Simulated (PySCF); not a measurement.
# HF (hydrogen fluoride): levels of theory compared

Aim: a comparison of 6 runs (SVWN5/6-31G*, r2SCAN/6-31G*, UMP2/6-31G*, CCSDT(Q)/6-31G*, CCSDT/6-31G*, NEVPT2(2,2)/6-31G*) of HF (hydrogen fluoride). 

The results are computed with PySCF 2.14.0.

2 further runs of the same task are left out: 2 set aside as unsound or not needed.

**1. Starting point**

The species is HF (2 atoms), meant as a singlet with charge 0. SMILES: `F`. The F1–H2 distance was set to 1.104 Å, away from the relaxed value.

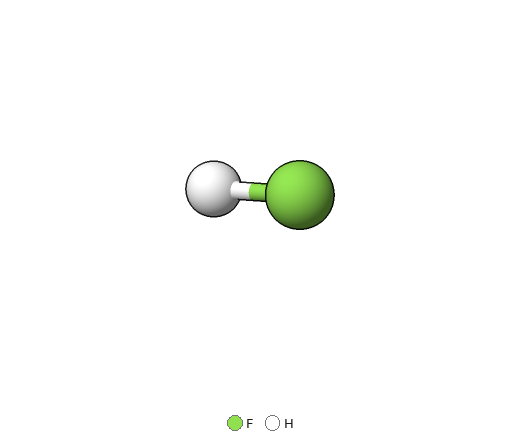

Viewed from a chosen angle; fluorine green, hydrogen white.

**2. A single-point energy at SVWN5/6-31G(d) (spherical functions) (run 1)**

The input, run.py:

```python
from pyscf import gto, dft

mol = gto.Mole()
mol.atom = '''
F   -0.546040   0.202455  -0.274980
H    0.390000  -0.144600   0.196400
'''
mol.charge = 0
mol.verbose = 3
mol.max_memory = 1860
mol.basis = '6-31g*'
mol.build()

mf = dft.RKS(mol)
mf.xc = 'svwn'
mf.conv_tol = 1e-10
mf.grids.level = 5
mf.kernel()
if not mf.converged:
    mf = mf.newton().run(mf.mo_coeff, mf.mo_occ)

energy = mf.e_tot
print(f'total energy: {energy:.8f} hartree')
```

On the command line:

```sh
$ OMP_NUM_THREADS=1 python run.py
```

The log of the run:

```text
converged SCF energy = -99.7458927640968
total energy: -99.74589276 hartree
```

Wall time 1.2 s (1 thread of Arm Neoverse V1, shared host); peak memory 0.13 GiB.

**3. A single-point energy at r2SCAN/6-31G(d) (spherical functions) (run 2)**

The input, start.xyz:

```xyz
2

F     -0.546040     0.202455    -0.274980
H      0.390000    -0.144600     0.196400
```

The input, calc.py:

```python
from pyscf import gto, dft

system = gto.M(
    atom='start.xyz',
    max_memory=1860,
    verbose=3,
    basis='6-31g*',
    charge=0,
)

myscf = dft.RKS(system, xc='r2scan')
myscf.grids.level = 5
myscf.conv_tol = 1e-10
myscf.kernel()
if not myscf.converged:
    myscf = myscf.newton().run(myscf.mo_coeff, myscf.mo_occ)

e_tot = myscf.e_tot
print('E(%s) = %.9f' % ('R2SCAN', e_tot))
```

On the command line:

```sh
$ OMP_NUM_THREADS=1 python calc.py
```

The log of the run:

```text
converged SCF energy = -100.354277013593
E(R2SCAN) = -100.354277014
```

Run time: 1.6 s. Hardware: 1 thread of Arm Neoverse V1, shared host; peak memory 0.17 GiB.

Run 3 isn't shown in full; the table further down has it.

**4. The energy at CCSDT(Q)/6-31G(d) (spherical functions) (run 4)**

The input, calc.py:

```python
from pyscf import gto, scf, cc

system = gto.Mole()
system.atom = '''
F   -0.546040   0.202455  -0.274980
H    0.390000  -0.144600   0.196400
'''
system.basis = '6-31g*'
system.spin = 0
system.verbose = 3
system.max_memory = 1860
system.build()

myscf = scf.RHF(system)
myscf.conv_tol = 1e-10
myscf.kernel()
if not myscf.converged:
    myscf = myscf.newton().run(myscf.mo_coeff, myscf.mo_occ)

mycc = cc.CCSDT(myscf, frozen=1)
mycc.kernel()
e_bracket, e_q = mycc.ccsdt_q()
energy = mycc.e_tot + e_q
print('E = %.10f Eh' % energy)
```

On the command line:

```sh
$ OMP_NUM_THREADS=1 python calc.py
```

The log of the run:

```text
converged SCF energy = -99.9711607831427
_make_eris_incore_RCCSDT

WARN: A large `blksize` is being used, which may cause large memory consumption
      for storing contraction intermediates. If memory is sufficient, consider using
      `pyscf.cc.rccsdt_highm.RCCSDT` instead.

WARN: A large `blksize_oovv` is being used, which may cause large memory consumption
      for storing contraction intermediates. If memory is sufficient, consider using
      `pyscf.cc.rccsdt_highm.RCCSDT` instead.

WARN: A large `blksize_oooo` is being used, which may cause large memory consumption
      for storing contraction intermediates. If memory is sufficient, consider using
      `pyscf.cc.rccsdt_highm.RCCSDT` instead.

RCCSDT converged
E(RCCSDT) = -100.1659541004585   E_corr = -0.1947933173158162
E_corr(same-spin) = -0.043999097618274
E_corr(oppo-spin) = -0.150794219697542
_make_eris_incore_RCCSDT
E = -100.1664194397 Eh
```

Run time: 1.2 s. Hardware: 1 thread of Arm Neoverse V1, shared host; peak memory 0.11 GiB.

Run 5 isn't shown in full; the table further down has it.

**5. A single-point energy at NEVPT2(2,2)/6-31G(d) (spherical functions) (run 6)**

The input, job.py:

```python
import numpy
from pyscf import gto, scf, mp, mcscf, mrpt

mol = gto.M(
    atom='''
F   -0.546040   0.202455  -0.274980
H    0.390000  -0.144600   0.196400
''',
    verbose=3,
    basis='6-31g*',
    spin=0,
    max_memory=1860,
)

myscf = scf.RHF(mol)
myscf.conv_tol = 1e-10
myscf.kernel()
if not myscf.converged:
    myscf = myscf.newton().run(myscf.mo_coeff, myscf.mo_occ)

pt = mp.MP2(scf.addons.convert_to_uhf(myscf)).run()
noons, natorbs = mcscf.addons.make_natural_orbitals(pt)
print('natural occupations', numpy.round(noons[:40], 4))
cas = mcscf.CASSCF(myscf, 2, 2)
cas.fix_spin_(ss=0.0)
cas.natorb = True
cas.kernel(natorbs)
e_pt2 = mrpt.NEVPT(cas).kernel()
etot = cas.e_tot + e_pt2
print('E = %.10f Eh' % etot)
```

On the command line:

```sh
$ OMP_NUM_THREADS=1 python job.py
```

The log of the run:

```text
converged SCF energy = -99.9711607831427
E(UMP2) = -100.160430044456  E_corr = -0.189269261313521
E(SCS-UMP2) = -100.154390134091  E_corr = -0.183229350948117
natural occupations [2.0000e+00 1.9902e+00 1.9779e+00 1.9779e+00 1.9633e+00 3.1800e-02
 1.5700e-02 1.5700e-02 8.1000e-03 3.8000e-03 3.6000e-03 3.6000e-03
 3.4000e-03 3.4000e-03 1.1000e-03 4.0000e-04]
CASSCF energy = -100.005053685157
CASCI E = -100.005053685157  E(CI) = -2.22902168554829  S^2 = 0.0000000
Sr    (-1)',   E = 0.00000000000338
Si    (+1)',   E = -0.00000000000033
Sijrs (0)  ,   E = -0.08363792017956
Sijr  (+1) ,   E = -0.00520822435077
Srsi  (-1) ,   E = -0.02720184323029
Srs   (-2) ,   E = -0.00395608400121
Sij   (+2) ,   E = -0.00080121125531
Sir   (0)' ,   E = -0.03794935778667
Nevpt2 Energy = -0.158754640800774
E = -100.1638083260 Eh
```

Run time: 0.97 s. Hardware: 1 thread of Arm Neoverse V1, shared host; peak memory 0.12 GiB.

**6. Overview of the runs**

```csv
run,level,integration grid,frozen core orbitals,energy (Eh),dipole moment (D) of the reference,HOMO energy (eV),LUMO energy (eV),wall time
1,SVWN5/6-31G* (spherical functions),5,–,-99.745893,2.07,-7.88,-0.76,1.2 s
2,r2SCAN/6-31G* (spherical functions),5,–,-100.354277,2.08,-8.53,-0.09,1.6 s
3,UMP2/6-31G* (spherical functions),–,1,-100.158976,2.30,-16.67,4.32,0.85 s
4,CCSDT(Q)/6-31G* (spherical functions),–,1,-100.166419,2.30,-16.67,4.32,1.2 s
5,CCSDT/6-31G* (spherical functions),–,1,-100.165954,2.30,-16.67,4.32,1.1 s
6,"NEVPT2(2,2)/6-31G* (spherical functions)",–,–,-100.163808,2.30,-16.67,4.32,0.97 s
```

**7. What came out**

| quantity | value |
| --- | --- |
| run 6: total energy | -100.16381 Eh |
| run 6: dipole moment (Hartree–Fock density) | 2.30 D |
| run 6: HOMO energy (Hartree–Fock orbitals) | -16.67 eV |
| run 6: LUMO energy (Hartree–Fock orbitals) | 4.32 eV |
| run 6: HOMO–LUMO gap (Hartree–Fock orbitals) | 20.99 eV |

In words: Totals of different functionals can't be ranked against each other. All runs together took 6.9 s, the longest 1.6 s.
